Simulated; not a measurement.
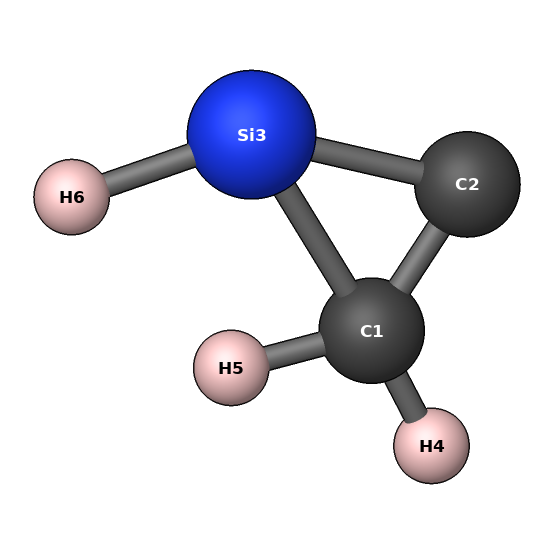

The questions are on Mulliken charges. The species has charge +1 and is a spin singlet. The geometry was computed by an optimisation with PBE0-D4/def2-TZVP. No frequency run is at hand to confirm it as a minimum. Properties computed with RKS PBE0-D4/def2-TZVP.

> Which atom carries the highest charge (most positive or least negative)?

Si3 (0.52 e).

> And the lowest?

C1 (−0.10 e).

List the Mulliken charges.

```tsv
atom	value (e)
C1	−0.10
C2	−0.08
Si3	0.52
H4	0.27
H5	0.22
H6	0.17
```

Mulliken values depend strongly on the basis set and can even reverse the polarity of a bond.

The PBE0-D4/def2-TZVP run behind this (6 atoms in its input) took 22 s (wall time) on 2 threads of Arm Neoverse N1. The host was shared with other jobs. The program was a development build.
